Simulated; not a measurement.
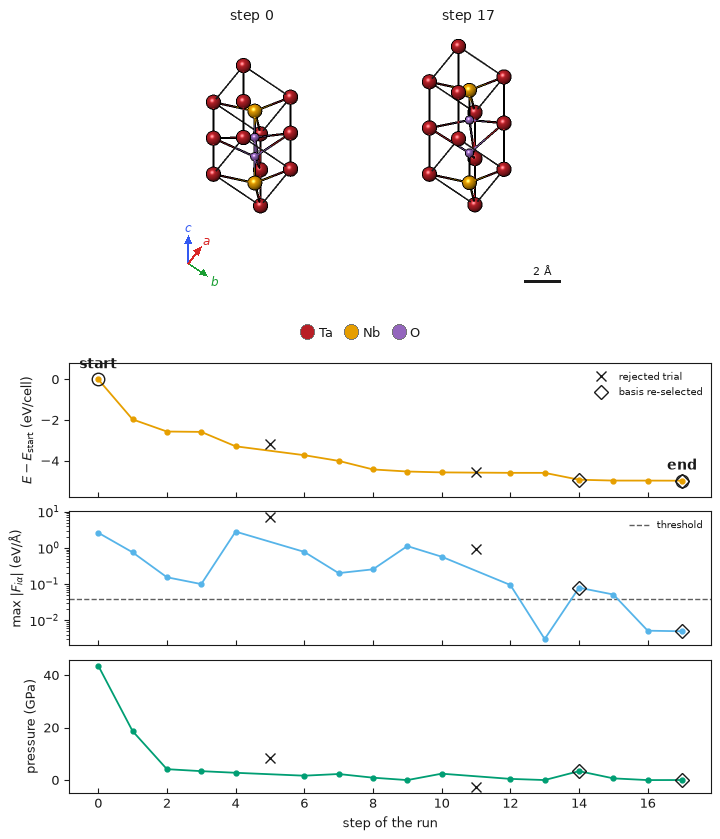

First and last geometry of a relaxation of crystalline Ta2NbO2 (a generated structure, set up in P-6m2) (coarse preliminary run), with the history of the run. A ball-and-stick model of the cell of the calculation, seen from a free direction.

Method: DFT PBE, scalar-relativistic, plane waves, PAW.

Input file:
```yaml
crystal:
  lattice:
    - [4.40214935, 0.0, 0.0]
    - [-2.20107467, 3.81237317, 0.0]
    - [0.0, 0.0, 4.74147652]
  atoms:
    - { symbol: Ta, position: [0.0, 0.0, 0.5] }
    - { symbol: Ta, position: [0.0, 0.0, 0.0] }
    - { symbol: Nb, position: [0.33333333, 0.66666667, 0.0] }
    - { symbol: O, position: [0.33333333, 0.66666667, 0.36579374] }
    - { symbol: O, position: [0.33333333, 0.66666667, 0.63420626] }
basis:
  ecutwfc: 420
kpoints:
  mp_grid: { grid: [6, 6, 4] }
hamiltonian:
  xc: pbe
scf:
  occupations: { method: gaussian, width: 0.1 }
  lower_state_search: "off"
output:
  forces: true
  stress: true
  eigenvalues: true
relax:
  adjacent_minimum: "off"
  f_tol: 0.04
  max_steps: 70
  cell: { stress_tol: 0.4 }
```

Run as
```bash
dft run input.yaml --threads 1 --pin off --max-ram 2560MiB --backend cpu --events-out ev --progress --plain --runs-dir out
```

> Read the history and describe the run.

It converged. Over 13 accepted moves (17 points after the start) the energy falls by 4.976 eV per cell of the calculation. The largest force component goes from 2.6 to 0.005 eV/Å. The pressure goes from 43.63 to 0.02 GPa. The line search rejected the trial steps at points 5, 11 of the run, counted from 0. The SCF was repeated twice at an unchanged geometry on a basis and grid sized afresh for the cell, which shifted the energy by 0.337 eV per cell of the calculation at most. The largest moves relative to the cell, 0.27 Å, are those of O4 and O5. O4 goes along −c. Ta and Nb stay in place. The drawn cell changes as follows: a = b 4.402 → 4.254 Å (−3.4 %), c 4.741 → 6.089 Å (+28.4 %); the volume changes by +19.9 %. Near-neighbour distances that change, for instance: O4–O5 1.273 → 2.179 Å, Ta1–Ta2 2.371 → 3.044 Å, Nb3–O4 1.734 → 1.955 Å, Ta2–Nb3 2.542 → 2.456 Å. Near contacts open: O4–O5 (1.27 → 2.18 Å). Among the angles between lasting bonds that change: Ta1–O4–Nb3 104.1° → 113.9°, Ta1–O4–Ta1 114.3° → 104.7°. The space group stays P-6m2 (No. 187). The run took 94 s on 1 thread of Intel(R) Xeon(R) Platinum 8223CL CPU @ 3.00GHz (Skylake/Cascade Lake), with other jobs on the host, peak memory 0.42 GiB.

```csv
step,"E − E(0), meV/atom","largest force component, eV/Å","pressure, GPa","volume, Å³/atom",note
0,0.00,2.6151,43.63,15.915,
1,-393.24,0.7534,18.68,17.631,
2,-512.52,0.1545,4.16,19.236,
3,-516.08,0.1001,3.41,19.451,
4,-657.55,2.8116,2.78,20.214,
5,-631.67,6.9340,8.36,20.745,rejected
6,-744.85,0.7746,1.67,20.430,
7,-800.61,0.2010,2.31,19.949,
8,-884.73,0.2556,0.92,19.530,
9,-905.12,1.1197,0.00,18.667,
10,-913.69,0.5706,2.44,18.261,
11,-912.10,0.9031,-2.73,19.070,rejected
12,-918.16,0.0945,0.46,18.629,
13,-918.30,0.0030,0.01,18.747,
14,-985.61,0.0795,3.41,18.747,"same geometry, new basis"
15,-994.06,0.0516,0.65,19.027,
16,-994.33,0.0052,0.00,19.086,
17,-995.14,0.0050,0.02,19.086,"same geometry, new basis"
```
